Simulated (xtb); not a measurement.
## Frequency calculation, with input and output: C2H10GeN2 (part 1 of 2)

The run: frequency calculation of C2H10GeN2. Method and program: GFN2-xTB (xtb 6.7.1).

The geometry was optimised with GFN2-xTB.

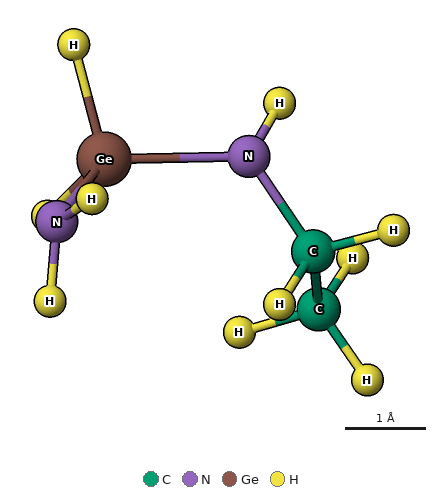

Figure 1. The structure as given in the input (ball-and-stick view, seen at a tilt). Sticks mark near contacts.

### The input (struc.xyz)
```
15
C2H10GeN2
C     -1.46052     0.84464     1.17874
C     -0.08091     1.12978     0.58938
N      0.82454    -0.00033     0.63661
Ge     0.72966    -1.39968    -0.53819
N      0.96700    -0.84030    -2.23705
H     -2.09411     1.72550     1.10783
H     -1.93280     0.02565     0.63772
H     -1.37263     0.56090     2.22590
H      0.37691     1.97057     1.12412
H     -0.18925     1.42022    -0.46016
H      0.99582    -0.27256     1.59481
H     -0.55100    -2.20261    -0.56949
H      1.89404    -2.26156    -0.16026
H      1.73326    -0.20032    -2.39107
H      0.16001    -0.49993    -2.73888
```

### File xtb.inp
```
$chrg 0
$spin 0
$symmetry
   desy=0.1
$end
```

Launched with:
```bash
xtb struc.xyz --hess --input xtb.inp -P 1 > struc.out 2> xtb.err
```

### The program's output
```
* xtb version 6.7.1
   ID    Z sym.   atoms
    1    6 C      1, 2
    2    7 N      3, 5
    3   32 Ge     4
    4    1 H      6-15

           -------------------------------------------------
          |                Calculation Setup                |
           -------------------------------------------------

          program call               : xtb struc.xyz --hess --input xtb.inp -P 1
          coordinate file            : struc.xyz
          omp threads                :                     1

           -------------------------------------------------
          |                 G F N 2 - x T B                 |
           -------------------------------------------------

      * Hamiltonian:
        H0-scaling (s, p, d)           1.850000    2.230000    2.230000
        zeta-weighting                 0.500000
      * Dispersion:
        s8                             2.700000
        a1                             0.520000
        a2                             5.000000
        s9                             5.000000
      * Repulsion:
        kExp                           1.500000    1.000000
        rExp                           1.000000
      * Coulomb:
        alpha                          2.000000
        third order                    shell-resolved
        anisotropic                    true
        a3                             3.000000
        a5                             4.000000
        cn-shift                       1.200000
        cn-exp                         4.000000
        max-rad                        5.000000

          ...................................................
          :                      SETUP                      :
          :.................................................:
          :  # basis functions                  36          :
          :  # atomic orbitals                  35          :
          :  # shells                           21          :
          :  # electrons                        32          :
          :  max. iterations                   250          :
          :  Hamiltonian                  GFN2-xTB          :
          :  restarted?                      false          :
          :  GBSA solvation                  false          :
          :  PC potential                    false          :
          :  electronic temp.          300.0000000     K    :
          :  accuracy                    1.0000000          :
          :  -> integral cutoff          0.2500000E+02      :
          :  -> integral neglect         0.1000000E-07      :
          :  -> SCF convergence          0.1000000E-05 Eh   :
          :  -> wf. convergence          0.1000000E-03 e    :
          :  Broyden damping             0.4000000          :
          :  net charge                          0          :
          :  unpaired electrons                  0          :
          ...................................................

 iter      E             dE          RMSdq      gap      omega  full diag
   1    -16.7617802 -0.167618E+02  0.653E+00    4.95       0.0  T
   2    -16.6965417  0.652385E-01  0.103E+01    9.48       1.0  T
   3    -17.2812723 -0.584731E+00  0.504E+00    8.11       1.0  T
   4    -17.2928959 -0.116236E-01  0.308E+00    7.91       1.0  T
   5    -17.3391720 -0.462761E-01  0.658E-01    7.18       1.0  T
   6    -17.3402345 -0.106255E-02  0.186E-01    7.28       1.0  T
   7    -17.3403028 -0.682728E-04  0.374E-02    7.32       1.0  T
   8    -17.3403085 -0.571203E-05  0.400E-02    7.32       1.0  T
   9    -17.3403127 -0.417695E-05  0.807E-03    7.32       3.2  T
  10    -17.3403128 -0.721883E-07  0.205E-03    7.32      12.6  T
  11    -17.3403128 -0.414523E-08  0.111E-03    7.32      23.3  T
  12    -17.3403128 -0.345844E-08  0.651E-05    7.32     396.7  T
  13    -17.3403128 -0.138165E-10  0.444E-05    7.32     582.0  T

   *** convergence criteria satisfied after 13 iterations ***

         #    Occupation            Energy/Eh            Energy/eV
      -------------------------------------------------------------
         1        2.0000           -0.6353508             -17.2888
       ...           ...                  ...                  ...
        10        2.0000           -0.4671158             -12.7109
        11        2.0000           -0.4583537             -12.4724
        12        2.0000           -0.4463579             -12.1460
        13        2.0000           -0.4286713             -11.6647
        14        2.0000           -0.4240945             -11.5402
        15        2.0000           -0.3816432             -10.3850
        16        2.0000           -0.3626528              -9.8683 (HOMO)
        17                         -0.0938003              -2.5524 (LUMO)
        18                         -0.0845709              -2.3013
        19                         -0.0378721              -1.0306
        20                         -0.0314004              -0.8544
        21                          0.0607421               1.6529
       ...                                ...                  ...
        35                          1.1611395              31.5962
      -------------------------------------------------------------
                  HL-Gap            0.2688525 Eh            7.3158 eV
             Fermi-level           -0.2282266 Eh           -6.2104 eV

 SCC (total)                   0 d,  0 h,  0 min,  0.025 sec
 SCC setup                      ...        0 min,  0.000 sec (  0.887%)
 Dispersion                     ...        0 min,  0.000 sec (  0.683%)
 classical contributions        ...        0 min,  0.000 sec (  0.238%)
 integral evaluation            ...        0 min,  0.004 sec ( 15.166%)
 iterations                     ...        0 min,  0.013 sec ( 52.695%)
 molecular gradient             ...        0 min,  0.007 sec ( 29.168%)
 printout                       ...        0 min,  0.000 sec (  0.962%)

         :::::::::::::::::::::::::::::::::::::::::::::::::::::
         ::                     SUMMARY                     ::
         :::::::::::::::::::::::::::::::::::::::::::::::::::::
         :: total energy             -17.148567422849 Eh    ::
         :: gradient norm              0.000029999797 Eh/a0 ::
         :: HOMO-LUMO gap              7.315848137211 eV    ::
         ::.................................................::
         :: SCC energy               -17.340288639238 Eh    ::
         :: -> isotropic ES            0.019337245632 Eh    ::
         :: -> anisotropic ES          0.004654909668 Eh    ::
         :: -> anisotropic XC          0.010809558737 Eh    ::
         :: -> dispersion             -0.008645381986 Eh    ::
         :: repulsion energy           0.191721216389 Eh    ::
         :: add. restraining           0.000000000000 Eh    ::
         :: total charge               0.000000000000 e     ::
         :::::::::::::::::::::::::::::::::::::::::::::::::::::

           -------------------------------------------------
          |                Numerical Hessian                |
           -------------------------------------------------
step length          :   0.00500
SCC accuracy         :   0.30000
Hessian scale factor :   1.00000
frozen atoms in %    :   0.00000    0
RMS gradient         :   0.00003
estimated CPU  time      0.02 min

writing file <hessian>.

 projected vibrational frequencies (cm⁻¹)
eigval :       -0.00    -0.00    -0.00     0.00     0.00     0.00
eigval :       49.19    97.57   144.36   160.18   214.02   288.59
eigval :      397.71   465.98   486.50   513.74   612.43   617.24
eigval :      661.06   722.95   797.90   819.07   840.01   949.76
eigval :     1062.23  1094.61  1130.67  1244.55  1317.50  1359.54
eigval :     1401.93  1484.44  1491.31  1496.70  1498.20  1886.26
eigval :     2018.32  2908.86  2940.99  3011.60  3024.39  3032.93
eigval :     3408.00  3428.92  3455.85
           -------------------------------------------------
          |                Property Printout                |
           -------------------------------------------------

    * Orbital Energies and Occupations

         #    Occupation            Energy/Eh            Energy/eV
      -------------------------------------------------------------
         1        2.0000           -0.6353506             -17.2888
       ...           ...                  ...                  ...
         4        2.0000           -0.5789677             -15.7545
         5        2.0000           -0.5581925             -15.1892
         6        2.0000           -0.5210584             -14.1787
         7        2.0000           -0.5066308             -13.7861
         8        2.0000           -0.4985914             -13.5674
         9        2.0000           -0.4888817             -13.3031
        10        2.0000           -0.4671156             -12.7109
        11        2.0000           -0.4583535             -12.4724
        12        2.0000           -0.4463578             -12.1460
        13        2.0000           -0.4286712             -11.6647
        14        2.0000           -0.4240946             -11.5402
        15        2.0000           -0.3816428             -10.3850
        16        2.0000           -0.3626526              -9.8683 (HOMO)
        17                         -0.0938002              -2.5524 (LUMO)
        18                         -0.0845707              -2.3013
        19                         -0.0378720              -1.0305
        20                         -0.0314003              -0.8544
        21                          0.0607422               1.6529
        22                          0.0743608               2.0235
        23                          0.1087852               2.9602
        24                          0.1271703               3.4605
        25                          0.1449079               3.9431
        26                          0.1599319               4.3520
        27                          0.1987730               5.4089
       ...                                ...                  ...
        35                          1.1611396              31.5962
      -------------------------------------------------------------
                  HL-Gap            0.2688524 Eh            7.3158 eV
             Fermi-level           -0.2282264 Eh           -6.2104 eV

     #   Z          covCN         q      C6AA      α(0)
     1   6 C        3.750    -0.109    22.650     6.787
     2   6 C        3.758     0.025    20.202     6.408
     3   7 N        2.601    -0.304    27.846     7.837
     4  32 Ge       3.570     0.203   168.629    23.365
     5   7 N        2.554    -0.375    29.705     8.094
     6   1 H        0.925     0.035     2.520     2.482
     7   1 H        0.925     0.039     2.469     2.457
     8   1 H        0.925     0.034     2.532     2.489
     9   1 H        0.924     0.023     2.686     2.563
    10   1 H        0.924     0.027     2.625     2.534
    11   1 H        0.861     0.144     1.440     1.879
    12   1 H        0.935    -0.032     3.674     2.997
    13   1 H        0.939    -0.031     3.643     2.984
    14   1 H        0.861     0.162     1.320     1.800
    15   1 H        0.861     0.159     1.343     1.815

 Mol. C6AA /au·bohr⁶  :       2312.884962
 Mol. C8AA /au·bohr⁸  :      76520.192188
 Mol. α(0) /au        :         76.492159

Wiberg/Mayer (AO) data.
largest (>0.10) Wiberg bond orders for each atom

 ---------------------------------------------------------------------------
     #   Z sym  total        # sym  WBO       # sym  WBO       # sym  WBO
```

Run time: the xtb run behind this (15 atoms in its input) took 1.5 s on one thread of Intel Xeon at 2.5 GHz (Skylake/Cascade Lake). The host was shared with other jobs, which can slow a run.
